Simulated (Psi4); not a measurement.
# B2PLYP/cc-pVDZ (density fitting for correlation) run of C3H8O (1-propanol)

What is the vertical ionisation energy of C3H8O (1-propanol) at B2PLYP/cc-pVDZ (density fitting for correlation)? 

The calculation is run with Psi4 1.11.

1 further run of the same task is left out (set aside as unsound or not needed).

**1. The structure to begin with**

The species is C3H8O (12 atoms), meant as a singlet with charge 0. As SMILES, `CCCO`. The coordinates come from a PBE0-D4/def2-TZVP relaxation. This is one conformer, not always the lowest.

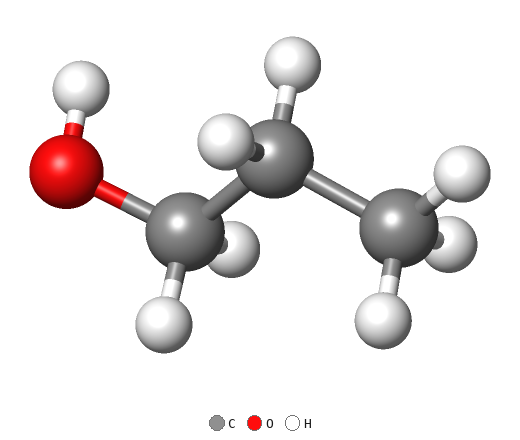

Viewed from a chosen angle; carbon grey, oxygen red, hydrogen white.

**2. The energy at B2PLYP/cc-pVDZ (density fitting for correlation)**

Contents of run.py:

```python
import psi4

psi4.set_memory('1600 MB')
psi4.set_num_threads(1)
psi4.core.set_output_file('run.log', False)

m = psi4.geometry("""
C     -0.969100     1.139200    -0.250500
C     -0.161900     0.113800     0.526800
C      0.802100    -0.651000    -0.358500
O      1.602700    -1.571400     0.351900
H     -1.556100     0.666100    -1.042600
H     -1.662800     1.676100     0.399200
H     -0.316500     1.879500    -0.721400
H     -0.839700    -0.597900     1.015100
H      0.408200     0.599300     1.325000
H      0.247500    -1.152600    -1.166000
H      1.500700     0.042600    -0.835000
H      1.022000    -2.198800     0.790000
units angstrom
symmetry c1
no_reorient
no_com
""")

options = {'puream': True, 'e_convergence': 1e-09, 'd_convergence': 1e-08, 'scf_type': 'pk', 'dft_radial_points': 99, 'dft_spherical_points': 590, 'num_frozen_docc': 4}
psi4.set_options(options)

E, wfn = psi4.energy('b2plyp/cc-pVDZ', return_wfn=True)
print(f'b2plyp/cc-pVDZ energy: {E:.10f} Eh')
for k, v in sorted(psi4.core.scalar_variables().items()):
    print(f'{k:45s} {v:18.10f}')
```

Command:

```sh
$ python run.py
```

run.log:

```text
[...]
  Running in c1 symmetry.
[...]
  Nuclear repulsion =  130.787040559122971
[...]
  Multiplicity = 1
[...]
  Nalpha       = 17
  Nbeta        = 17
[...]
    Number of basis functions: 96
[...]
   @RKS iter   1:  -193.72323877469330   -4.04791e-01   6.73551e-03 ADIIS/DIIS
[...]
   @RKS iter  11:  -193.93938847884903   -2.27374e-12   8.26530e-09 DIIS
[...]
    Orbital Energies [Eh]
    ---------------------
    Doubly Occupied:
       1A    -19.721646     2A    -10.662198     3A    -10.618439
       4A    -10.617222     5A     -1.155498     6A     -0.896044
       7A     -0.773620     8A     -0.688500     9A     -0.579348
      10A     -0.533870    11A     -0.493366    12A     -0.484944
      13A     -0.450868    14A     -0.415231    15A     -0.405251
      16A     -0.379207    17A     -0.333240
[...]
  @RKS Final Energy:  -193.93938847884903
   => Energetics <=
    Nuclear Repulsion Energy =            130.7870405591229712
    One-Electron Energy =                -521.4296781916887085
    Two-Electron Energy =                 210.0659819259930430
    DFT Exchange-Correlation Energy =     -13.3627327722763152
    Empirical Dispersion Energy =           0.0000000000000000
    VV10 Nonlocal Energy =                  0.0000000000000000
    Total Energy =                       -193.9393884788490254
[...]
 Multipole Moments:
 ------------------------------------------------------------------------------------
     Multipole            Electronic (a.u.)      Nuclear  (a.u.)        Total (a.u.)
 ------------------------------------------------------------------------------------
 L = 1.  Multiply by 2.5417464519 to convert [e a0] to [Debye]
 Dipole X            :        -18.8841101           18.2386917           -0.6454184
 Dipole Y            :         15.2183498          -15.2026577            0.0156921
 Dipole Z            :         -3.9130792            3.9425356            0.0294565
 Magnitude           :                                                    0.6462808
[...]
```

The script printed:

```text
b2plyp/cc-pVDZ energy: -194.1431193732 Eh
B2PLYP DOUBLE-HYBRID CORRECTION ENERGY             -0.2037308943
B2PLYP TOTAL ENERGY                              -194.1431193732
CURRENT ENERGY                                   -194.1431193732
CURRENT REFERENCE ENERGY                         -193.9393884788
DD SOLVATION ENERGY                                 0.0000000000
DFT FUNCTIONAL TOTAL ENERGY                      -193.9393884788
DFT TOTAL ENERGY                                 -194.1431193732
DFT VV10 ENERGY                                     0.0000000000
DFT XC ENERGY                                     -13.3627327723
DOUBLE-HYBRID CORRECTION ENERGY                    -0.2037308943
GRID ELECTRONS ALPHA                               17.0000009725
GRID ELECTRONS BETA                                17.0000009725
GRID ELECTRONS TOTAL                               34.0000019449
NUCLEAR REPULSION ENERGY                          130.7870405591
ONE-ELECTRON ENERGY                              -521.4296781917
PCM POLARIZATION ENERGY                             0.0000000000
PE ENERGY                                           0.0000000000
SCF ITERATION ENERGY                             -193.9393884788
SCF ITERATIONS                                     11.0000000000
SCF TOTAL ENERGY                                 -193.9393884788
TWO-ELECTRON ENERGY                               210.0659819260
XC GRID RADIAL POINTS                              99.0000000000
XC GRID SPHERICAL POINTS                          590.0000000000
XC GRID TOTAL POINTS                           657209.0000000000
```

It took 21 s on 1 thread of Intel Xeon 6975P-C (Granite Rapids), shared host; peak memory 0.86 GiB.

**3. The doublet cation, same level**

Contents of run_ase.py:

```python
import numpy as np
from ase.calculators.psi4 import Psi4
from ase import Atoms

atoms = Atoms(['C', 'C', 'C', 'O', 'H', 'H', 'H', 'H', 'H', 'H', 'H', 'H'], positions=[
    [-0.969100, 1.139200, -0.250500],
    [-0.161900, 0.113800, 0.526800],
    [0.802100, -0.651000, -0.358500],
    [1.602700, -1.571400, 0.351900],
    [-1.556100, 0.666100, -1.042600],
    [-1.662800, 1.676100, 0.399200],
    [-0.316500, 1.879500, -0.721400],
    [-0.839700, -0.597900, 1.015100],
    [0.408200, 0.599300, 1.325000],
    [0.247500, -1.152600, -1.166000],
    [1.500700, 0.042600, -0.835000],
    [1.022000, -2.198800, 0.790000],
])
calc = Psi4(atoms=atoms, method='b2plyp', basis='cc-pVDZ', memory='1600MB', num_threads=1, charge=1, multiplicity=2, label='calc', reference='uks')
calc.psi4.set_options({'puream': True, 'e_convergence': 1e-09, 'd_convergence': 1e-08, 'scf_type': 'pk', 'dft_radial_points': 99, 'dft_spherical_points': 590, 'num_frozen_docc': 4, 'maxiter': 100})
atoms.calc = calc

print(f'energy: {atoms.get_potential_energy():.6f} eV')
```

Command:

```sh
$ python run_ase.py
```

calc.dat:

```text
[...]
  Running in c1 symmetry.
[...]
  Nuclear repulsion =  130.787040559122971
[...]
  Multiplicity = 2
[...]
  Nalpha       = 17
  Nbeta        = 16
[...]
    Number of basis functions: 96
[...]
   @UKS iter   1:  -193.42347193287884   -1.05025e-01   5.13762e-03 DIIS/ADIIS
[...]
   @UKS iter  19:  -193.57444972113916   -6.19593e-12   8.79276e-09 DIIS
[...]
   @S^2 Observed:                7.578330417E-01
[...]
    Orbital Energies [Eh]
    ---------------------
    Alpha Occupied:
       1A    -20.166864     2A    -10.940395     3A    -10.853688
       4A    -10.799492     5A     -1.566314     6A     -1.144754
       7A     -1.035144     8A     -0.938305     9A     -0.904589
      10A     -0.846320    11A     -0.831641    12A     -0.748273
      13A     -0.693670    14A     -0.664597    15A     -0.640265
      16A     -0.607908    17A     -0.594801
    Alpha Virtual:
      18A     -0.137485    19A     -0.073704    20A     -0.045287
      21A     -0.038319    22A      0.007863    23A      0.014346
      24A      0.019467    25A      0.049031    26A      0.051453
[...]
  @UKS Final Energy:  -193.57444972113916
   => Energetics <=
    Nuclear Repulsion Energy =            130.7870405591229712
    One-Electron Energy =                -512.3338755037858618
    Two-Electron Energy =                 201.1520081150380008
    DFT Exchange-Correlation Energy =     -13.1796228915142439
    Empirical Dispersion Energy =           0.0000000000000000
    VV10 Nonlocal Energy =                  0.0000000000000000
    Total Energy =                       -193.5744497211391604
[...]
 Multipole Moments:
 ------------------------------------------------------------------------------------
     Multipole            Electronic (a.u.)      Nuclear  (a.u.)        Total (a.u.)
 ------------------------------------------------------------------------------------
 L = 1.  Multiply by 2.5417464519 to convert [e a0] to [Debye]
 Dipole X            :          3.8618853           -3.6735455            0.1883398
 Dipole Y            :         -4.0634323            2.9724535           -1.0909788
 Dipole Z            :          0.8578159           -0.7696612            0.0881547
 Magnitude           :                                                    1.1106204
[...]
```

On the terminal:

```text
energy: -5272.769996 eV
```

Wall time 46 s (1 thread of Intel Xeon 6975P-C (Granite Rapids), shared host); peak memory 0.87 GiB.

**4. Outcome**

At B2PLYP/cc-pVDZ (density fitting for correlation), 4 core orbitals frozen:

```
                                                                quantity          value
                                             singlet C3H8O: total energy  -194.14312 Eh
                        singlet C3H8O: HOMO energy (SCF part's orbitals)       -9.07 eV
                        singlet C3H8O: LUMO energy (SCF part's orbitals)        2.91 eV
                      singlet C3H8O: HOMO–LUMO gap (SCF part's orbitals)       11.98 eV
                                            doublet cation: total energy  -193.77072 Eh
doublet cation: HOMO energy (SCF part's orbitals) (highest over α and β)      -16.15 eV
 doublet cation: LUMO energy (SCF part's orbitals) (lowest over α and β)      -10.81 eV
                                                    doublet cation: ⟨S²⟩          0.758
                      vertical ionisation energy (to the doublet cation)      10.133 eV
```

In words: Removing an electron at fixed nuclei costs 10.13 eV (234 kcal/mol). −ε(HOMO) before ionisation, 9.07 eV, is 1.07 eV below this ionisation energy.
